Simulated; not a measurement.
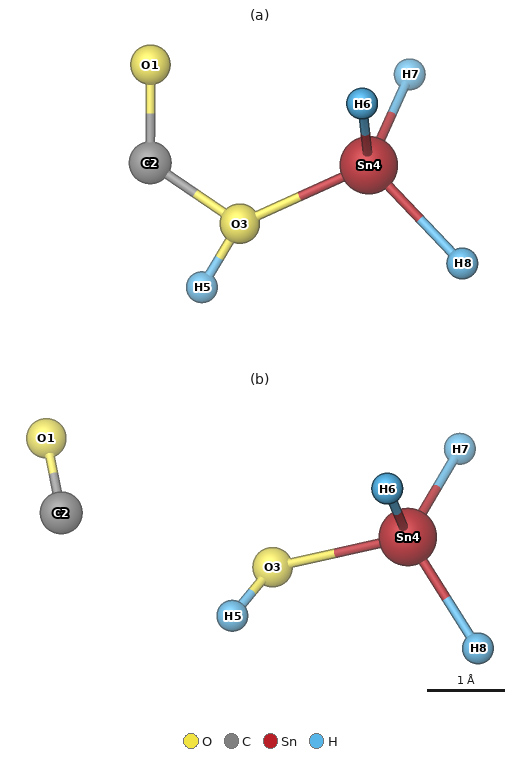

The structure of CH$_{4}$O$_{2}$Sn before (top) and after (bottom) a relaxation, at one scale.

The picture is a ball-and-stick view, seen at a tilt.

The run was meant to prepare an end point of a later path (hydrogen shift) calculation, from a guessed geometry; whether the relaxed structure still is that end point isn't judged here.

Method: UKS PBE0/def2-SVP. Settings: collinear spin; force threshold 0.02 eV/Å; at most 50 steps.

**What changed between the two?**

The relaxation stopped without meeting its thresholds, so the last structure isn't shown to be converged. It used up its limit of 50 steps. After 40 accepted moves (49 points after the start) the energy has fallen by 69.0 kcal/mol. Largest force component: 6.7 eV/Å at the start, 0.074 eV/Å at the end. The line search rejected the trial steps at points 18, 20, 24, 27, 33, 34, 41, 43 and more of the run, counted from 0. The forces were under the threshold at step 32 (counted from 0), but the run went on from there. The atom that moves furthest after the best rigid fit is O1 (1.45 Å). Largest moves by element: O 1.45 Å, C 1.19 Å, H 0.73 Å, Sn 0.52 Å. Some distances before and after: O1–Sn4 3.176 → 5.002 Å, C2–Sn4 2.922 → 4.562 Å, C2–O3 1.423 → 2.864 Å, O1–C2 1.286 → 1.129 Å. Bonds break, among them: C2–O3 (1.42 → 2.86 Å). Bond angles that change, for instance: Sn4–O3–H5 146.1° → 112.8°, O3–Sn4–H7 111.8° → 102.7°, H6–Sn4–H7 108.2° → 112.6°. Among other motions, groups turn about O3–Sn4 by about 60°.

Cost: the PBE0/def2-SVP relaxation behind this (8 atoms in its input) lasted 1.9 min of wall time on 2 threads of Intel Xeon Platinum 8488C (Sapphire Rapids), with a peak memory of 0.27 GiB. The command was `dft run input.yaml --threads 2 --pin off --max-ram 3072MiB --backend cpu --events-out ev --progress --plain --runs-dir out`. The host was shared, and the program was a development build.
